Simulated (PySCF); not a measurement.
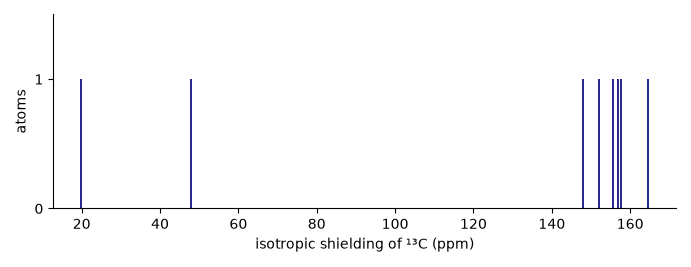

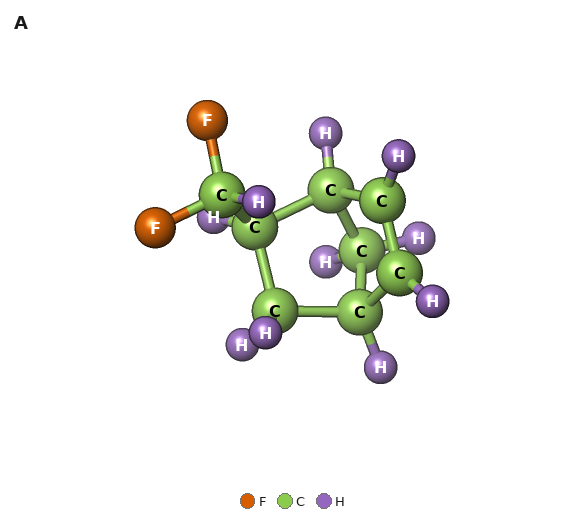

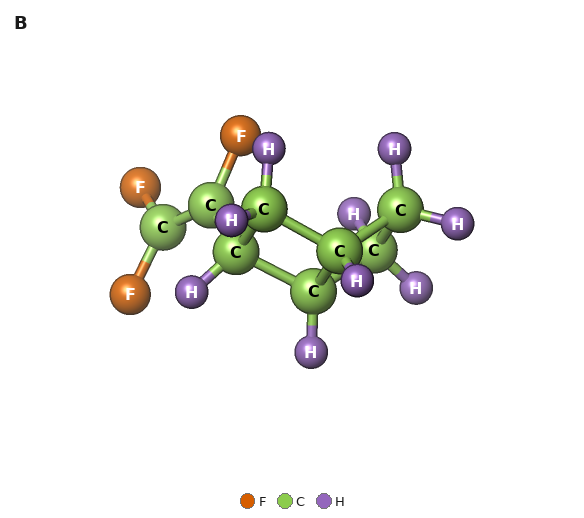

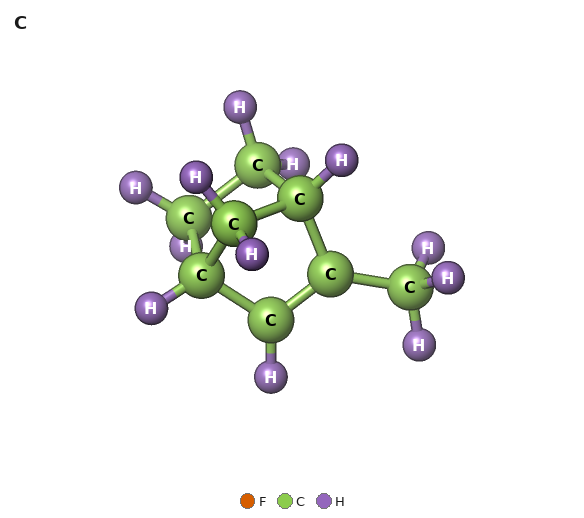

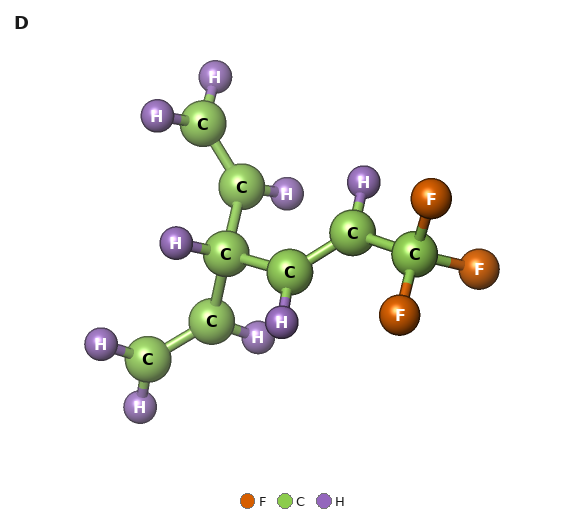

The sticks are computed shieldings of one of the molecules, for one fixed geometry (GFN2-xTB) with near-equal lines merged to their mean. Low shielding means a high chemical shift. Method: GIAO PBE0/pcSseg-1 NMR shielding, non-relativistic, gas phase (PySCF 2.14.0).

Question: Which molecule gives this pattern?

Answer: B, `FC(F)=C(F)[C@@H]1C[C@@H]2CC[C@@H]21`. Its 8 C atoms give lines at 19.9, 47.9, 147.8, 151.9, 155.7, 157.0, 157.8, 164.5 ppm.

Timing: 4 timed runs behind this (PBE0/pcSseg-1 NMR shielding; inputs of 20 atoms) needed 36 to 55 s of wall time each, on one thread (processor not recorded).
